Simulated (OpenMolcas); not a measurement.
# Al2H4: geometry relaxation (part 3 of 4)

Continued. System: Al2H4. Method: HF/ANO-XS-MB, UHF, BSS, PCM solvent chlorobenzene (OpenMolcas 26.06). The run did not end well. The geometry comes from this level: GFN2-xTB. The run did not end well; see the last part.

Geometry of the input (Å):
```
Al -0.8541  -0.9475  0.0105
Al 0.4499  1.1689  0.2433
H  -2.1960  -1.7681  0.2746
H  0.3663  -1.6390  -0.7642
H  1.6916  0.5121  -0.5277
H  0.5423  2.6737  0.7635
```

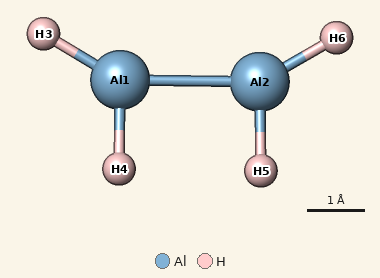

Fig. 1: The input geometry (ball-and-stick view, seen at a tilt; atoms are numbered from 1 in the order of the input). Sticks mark near contacts.

**What the program printed, continued**
```
--- Stop Module: seward /rc=_RC_ALL_IS_WELL_ ---

--- Start Module: scf ---
--- Stop Module: scf /rc=_RC_ALL_IS_WELL_ ---
--- Module scf spent 4 seconds ---

--- Start Module: slapaf ---
--- Stop Module: slapaf /rc=_RC_INVOKED_OTHER_MODULE_ ---

--- Start Module: alaska ---
--- Stop Module: alaska /rc=_RC_ALL_IS_WELL_ ---

--- Start Module: slapaf ---

**********************************************************************************************************************
*                                    Energy Statistics for Geometry Optimization                                     *
**********************************************************************************************************************
                       Energy     Grad      Grad              Step                 Estimated   Geom       Hessian
Iter      Energy       Change     Norm      Max    Element    Max     Element     Final Energy Update Update   Index
  1   -487.19879847  0.00000000 0.951903  0.759438 nrc006   0.141918* nrc006     -487.31766635 RS-RFO  None      0
  2   -487.59806574 -0.39926727 2.495988  2.047327 nrc011   0.101500* nrc011     -487.82426661 RS-RFO  BFGS      0(1)
  3   -488.65970645 -1.0616407010.879268  9.666694 nrc011   0.077961* nrc011     -489.35718383 RS-RFO  BFGS      0(2)

       +----------------------------------+----------------------------------+
       +    Cartesian Displacements       +    Gradient in internals         +
       +  Value      Threshold Converged? +  Value      Threshold Converged? +
 +-----+----------------------------------+----------------------------------+
 + RMS + 6.7295E-02  1.2000E-03     No    + 3.1406E+00  3.0000E-04     No    +
 +-----+----------------------------------+----------------------------------+
 + Max + 1.1182E-01  1.8000E-03     No    + 9.6667E+00  4.5000E-04     No    +
 +-----+----------------------------------+----------------------------------+

 Convergence not reached yet!

*****************************************************************************************************************
*****************************************************************************************************************

++ Geometry section

********************************************************************************
  Geometrical information of the new structure
********************************************************************************

 *********************************************************
 * Nuclear coordinates for the next iteration / bohr     *
 *********************************************************
  ATOM              X               Y               Z
  AL1             -1.585840       -1.810774       -0.021919
  AL2              0.957036        2.111374        0.509094
  H3              -4.378113       -3.090681        0.551803
  H4               0.889292       -3.236445       -1.317792
  H5               3.406568        1.007619       -1.332781
  H6               0.711037        5.018926        1.611594

 *********************************************************
 * Nuclear coordinates for the next iteration / angstrom *
 *********************************************************
  ATOM              X               Y               Z
  AL1             -0.839190       -0.958221       -0.011599
  AL2              0.506442        1.117291        0.269401
  H3              -2.316797       -1.635518        0.292002
  H4               0.470593       -1.712653       -0.697345
  H5               1.802678        0.533209       -0.705278
  H6               0.376265        2.655901        0.852819

--
--- Stop Module: slapaf /rc=_RC_CONTINUE_LOOP_ ---

>>> END DO

--- Start Module: seward ---
 ###############################################################################
 ###    WARNING:  EXPERT option is ON!                                       ###
 ###############################################################################
--- Stop Module: seward /rc=_RC_ALL_IS_WELL_ ---

--- Start Module: scf ---
--- Stop Module: scf /rc=_RC_ALL_IS_WELL_ ---
--- Module scf spent 4 seconds ---

--- Start Module: slapaf ---
--- Stop Module: slapaf /rc=_RC_INVOKED_OTHER_MODULE_ ---

--- Start Module: alaska ---
--- Stop Module: alaska /rc=_RC_ALL_IS_WELL_ ---

--- Start Module: slapaf ---

**********************************************************************************************************************
*                                    Energy Statistics for Geometry Optimization                                     *
**********************************************************************************************************************
                       Energy     Grad      Grad              Step                 Estimated   Geom       Hessian
Iter      Energy       Change     Norm      Max    Element    Max     Element     Final Energy Update Update   Index
  1   -487.19879847  0.00000000 0.951903  0.759438 nrc006   0.141918* nrc006     -487.31766635 RS-RFO  None      0
  2   -487.59806574 -0.39926727 2.495988  2.047327 nrc011   0.101500* nrc011     -487.82426661 RS-RFO  BFGS      0(1)
  3   -488.65970645 -1.0616407010.879268  9.666694 nrc011   0.077961* nrc011     -489.35718383 RS-RFO  BFGS      0(2)
  4   -492.50855285 -3.8488464063.957795 45.654815 nrc006   0.046668* nrc006     -495.26008430 RS-RFO  BFGS      0(3)

       +----------------------------------+----------------------------------+
       +    Cartesian Displacements       +    Gradient in internals         +
       +  Value      Threshold Converged? +  Value      Threshold Converged? +
 +-----+----------------------------------+----------------------------------+
 + RMS + 4.8585E-02  1.2000E-03     No    + 1.8463E+01  3.0000E-04     No    +
 +-----+----------------------------------+----------------------------------+
 + Max + 8.1869E-02  1.8000E-03     No    + 4.5655E+01  4.5000E-04     No    +
 +-----+----------------------------------+----------------------------------+

 Convergence not reached yet!

*****************************************************************************************************************
*****************************************************************************************************************

++ Geometry section

********************************************************************************
  Geometrical information of the new structure
********************************************************************************

 *********************************************************
 * Nuclear coordinates for the next iteration / bohr     *
 *********************************************************
  ATOM              X               Y               Z
  AL1             -1.594118       -1.798177       -0.026075
  AL2              0.981283        2.100632        0.511645
  H3              -4.393574       -3.074759        0.548292
  H4               0.895831       -3.231037       -1.275243
  H5               3.450068        1.005068       -1.402728
  H6               0.660490        4.998292        1.644109

 *********************************************************
 * Nuclear coordinates for the next iteration / angstrom *
 *********************************************************
  ATOM              X               Y               Z
  AL1             -0.843571       -0.951555       -0.013798
  AL2              0.519273        1.111607        0.270751
  H3              -2.324979       -1.627092        0.290143
  H4               0.474054       -1.709791       -0.674829
  H5               1.825697        0.531859       -0.742292
  H6               0.349517        2.644982        0.870025

--
--- Stop Module: slapaf /rc=_RC_CONTINUE_LOOP_ ---

>>> END DO

--- Start Module: seward ---
 ###############################################################################
 ###    WARNING:  EXPERT option is ON!                                       ###
 ###############################################################################
--- Stop Module: seward /rc=_RC_ALL_IS_WELL_ ---

--- Start Module: scf ---
--- Stop Module: scf /rc=_RC_ALL_IS_WELL_ ---
--- Module scf spent 1 second ---

--- Start Module: slapaf ---
--- Stop Module: slapaf /rc=_RC_INVOKED_OTHER_MODULE_ ---

--- Start Module: alaska ---
--- Stop Module: alaska /rc=_RC_ALL_IS_WELL_ ---

--- Start Module: slapaf ---

**********************************************************************************************************************
*                                    Energy Statistics for Geometry Optimization                                     *
**********************************************************************************************************************
                       Energy     Grad      Grad              Step                 Estimated   Geom       Hessian
Iter      Energy       Change     Norm      Max    Element    Max     Element     Final Energy Update Update   Index
  1   -487.19879847  0.00000000 0.951903  0.759438 nrc006   0.141918* nrc006     -487.31766635 RS-RFO  None      0
  2   -487.59806574 -0.39926727 2.495988  2.047327 nrc011   0.101500* nrc011     -487.82426661 RS-RFO  BFGS      0(1)
  3   -488.65970645 -1.0616407010.879268  9.666694 nrc011   0.077961* nrc011     -489.35718383 RS-RFO  BFGS      0(2)
  4   -492.50855285 -3.8488464063.957795 45.654815 nrc006   0.046668* nrc006     -495.26008430 RS-RFO  BFGS      0(3)
  5   -503.07034590-10.56179305********* ********* nrc006   0.038921* nrc006     -513.74745770 RS-RFO  BFGS      0(3)

       +----------------------------------+----------------------------------+
       +    Cartesian Displacements       +    Gradient in internals         +
       +  Value      Threshold Converged? +  Value      Threshold Converged? +
 +-----+----------------------------------+----------------------------------+
 + RMS + 4.0633E-02  1.2000E-03     No    + 8.7435E+01  3.0000E-04     No    +
 +-----+----------------------------------+----------------------------------+
 + Max + 6.7945E-02  1.8000E-03     No    + 2.3088E+02  4.5000E-04     No    +
 +-----+----------------------------------+----------------------------------+

 Convergence not reached yet!

*****************************************************************************************************************
*****************************************************************************************************************

++ Geometry section

********************************************************************************
  Geometrical information of the new structure
********************************************************************************

 *********************************************************
 * Nuclear coordinates for the next iteration / bohr     *
 *********************************************************
  ATOM              X               Y               Z
  AL1             -1.595003       -1.783067       -0.017540
  AL2              0.997509        2.096280        0.513543
  H3              -4.398923       -3.063729        0.534237
  H4               0.911748       -3.195155       -1.247275
  H5               3.471206        0.954371       -1.440897
  H6               0.613445        4.991319        1.657932

 *********************************************************
 * Nuclear coordinates for the next iteration / angstrom *
 *********************************************************
  ATOM              X               Y               Z
  AL1             -0.844039       -0.943559       -0.009282
  AL2              0.527859        1.109304        0.271755
  H3              -2.327810       -1.621256        0.282706
  H4               0.482476       -1.690803       -0.660029
  H5               1.836883        0.505032       -0.762490
  H6               0.324621        2.641292        0.877340

--
--- Stop Module: slapaf /rc=_RC_CONTINUE_LOOP_ ---

>>> END DO

--- Start Module: seward ---
 ###############################################################################
 ###    WARNING:  EXPERT option is ON!                                       ###
 ###############################################################################
--- Stop Module: seward /rc=_RC_ALL_IS_WELL_ ---

--- Start Module: scf ---
--- Stop Module: scf /rc=_RC_ALL_IS_WELL_ ---
--- Module scf spent 1 second ---

--- Start Module: slapaf ---
--- Stop Module: slapaf /rc=_RC_INVOKED_OTHER_MODULE_ ---

--- Start Module: alaska ---
--- Stop Module: alaska /rc=_RC_ALL_IS_WELL_ ---

--- Start Module: slapaf ---

**********************************************************************************************************************
*                                    Energy Statistics for Geometry Optimization                                     *
**********************************************************************************************************************
                       Energy     Grad      Grad              Step                 Estimated   Geom       Hessian
Iter      Energy       Change     Norm      Max    Element    Max     Element     Final Energy Update Update   Index
  1   -487.19879847  0.00000000 0.951903  0.759438 nrc006   0.141918* nrc006     -487.31766635 RS-RFO  None      0
  2   -487.59806574 -0.39926727 2.495988  2.047327 nrc011   0.101500* nrc011     -487.82426661 RS-RFO  BFGS      0(1)
  3   -488.65970645 -1.0616407010.879268  9.666694 nrc011   0.077961* nrc011     -489.35718383 RS-RFO  BFGS      0(2)
  4   -492.50855285 -3.8488464063.957795 45.654815 nrc006   0.046668* nrc006     -495.26008430 RS-RFO  BFGS      0(3)
  5   -503.07034590-10.56179305********* ********* nrc006   0.038921* nrc006     -513.74745770 RS-RFO  BFGS      0(3)
  6   -549.38464111-46.31429521********* ********* nrc002   0.029352* nrc006     -665.67909859 RS-RFO  BFGS      0(3)

       +----------------------------------+----------------------------------+
       +    Cartesian Displacements       +    Gradient in internals         +
       +  Value      Threshold Converged? +  Value      Threshold Converged? +
 +-----+----------------------------------+----------------------------------+
 + RMS + 6.1969E-02  1.2000E-03     No    + 6.6553E+02  3.0000E-04     No    +
 +-----+----------------------------------+----------------------------------+
 + Max + 1.2026E-01  1.8000E-03     No    + 1.9469E+03  4.5000E-04     No    +
 +-----+----------------------------------+----------------------------------+

 Convergence not reached yet!
 The predicted energy change is too large:   -116.29445748505783
 This can't be right!
 This job will be terminated.

*****************************************************************************************************************
*****************************************************************************************************************

++ Geometry section

********************************************************************************
  Geometrical information of the final structure
********************************************************************************

  NOTE: on convergence the final predicted structure will be printed here.
  This is not identical to the structure printed in the head of the output.

 *********************************************************
 * Nuclear coordinates of the final structure / bohr     *
 *********************************************************
  ATOM              X               Y               Z
  AL1             -1.610042       -1.787916       -0.018086
  AL2              1.022904        2.085201        0.496098
  H3              -4.407784       -3.063965        0.595259
  H4               0.864243       -3.219348       -1.279706
  H5               3.547802        1.038001       -1.503038
  H6               0.582858        4.948046        1.709473

 *********************************************************
 * Nuclear coordinates of the final structure / angstrom *
 *********************************************************
  ATOM              X               Y               Z
  AL1             -0.851997       -0.946124       -0.009571
  AL2              0.541297        1.103441        0.262524
  H3              -2.332499       -1.621381        0.314998
  H4               0.457338       -1.703606       -0.677191
  H5               1.877416        0.549287       -0.795374
  H6               0.308435        2.618393        0.904614

                    ***************************************
                    *    InterNuclear Distances / bohr    *
                    ***************************************

               1 AL1           2 AL2           3 H3            4 H4            5 H5
    1 AL1      0.000000
    2 AL2      4.711456        0.000000
    3 H3       3.135579        7.484391        0.000000
    4 H4       3.124543        5.596150        5.597669        0.000000
    5 H5       6.065826        3.386485        9.193493        5.037498        0.000000
    6 H6       7.291533        3.140351        9.504752        8.701764        5.865115

               6 H6
    6 H6       0.000000

                    *******************************************
                    *    InterNuclear Distances / angstrom    *
                    *******************************************

               1 AL1           2 AL2           3 H3            4 H4            5 H5
    1 AL1      0.000000
    2 AL2      2.493195        0.000000
    3 H3       1.659277        3.960569        0.000000
    4 H4       1.653437        2.961355        2.962159        0.000000
    5 H5       3.209897        1.792051        4.864987        2.665729        0.000000
    6 H6       3.858513        1.661802        5.029698        4.604775        3.103685

               6 H6
    6 H6       0.000000
--
--- Stop Module: slapaf /rc=_RC_NOT_CONVERGED_ ---

.#######################.
.# Convergence problem #.
.#######################.

    Timing: Wall=23.01 User=20.74 System=2.22
```

Cost: the OpenMolcas run behind this (6 atoms in its input) lasted 23 s of wall time on one thread of Intel Xeon Platinum 8375C (Ice Lake). The command was `pymolcas job.input > job.log`. The host was shared with other jobs, which can slow a run.
